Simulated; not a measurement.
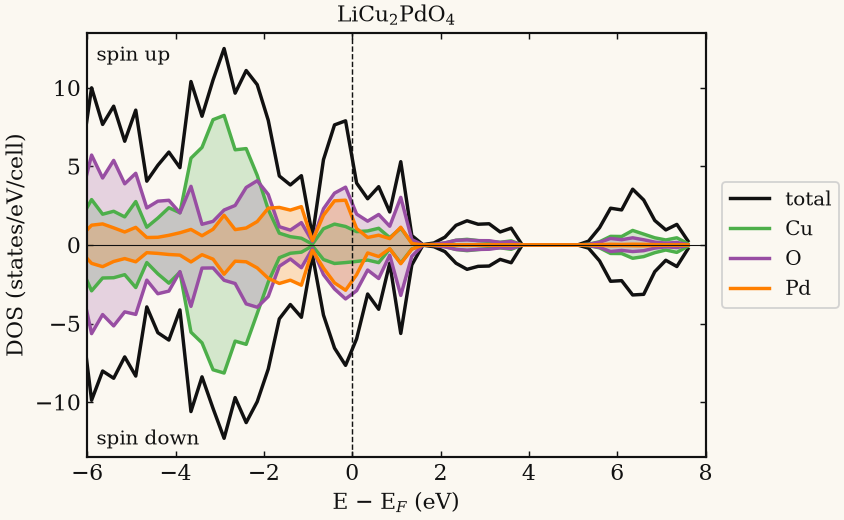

What does this figure show?

Density of states of LiCu$_{2}$PdO$_{4}$, space group P4/nmm, 16 atoms in the cell. Method: DFT with PBE, PAW plane waves, Ueff = 1.09 eV on Cu d, spin-polarised, 3×3×5 k mesh, 420 eV cutoff. Energies are counted from the Fermi level. The partial curves are projected on Löwdin-orthogonalised atomic shells; they sum to less than the total at higher energies, where shells without a projector contribute. Spin-down states are drawn negative.

It is a metal. The density of states at the Fermi level isn't well fixed here: it changes fast, and within 0.3 eV it runs from 6.8 to 16 per eV and cell. By projected weight, the states within 0.3 eV of the Fermi level are O (50 %), Pd (35 %) and Cu (15 %). The two spin channels differ: the cell has a net moment of 0.4 μB, with spin up in the majority.

The structure was built from a prototype or by substitution, so it need not be a known phase. The atoms aren't at rest in this cell (largest force 0.8 eV/Å), so the relaxed material can differ. Some starting moments didn't survive the run. The cell is at 12 GPa in this functional.

Run time: the run behind this (16 atoms in its input) needed 3.3 min of wall time on 2 threads (processor not recorded). The program was a development build.
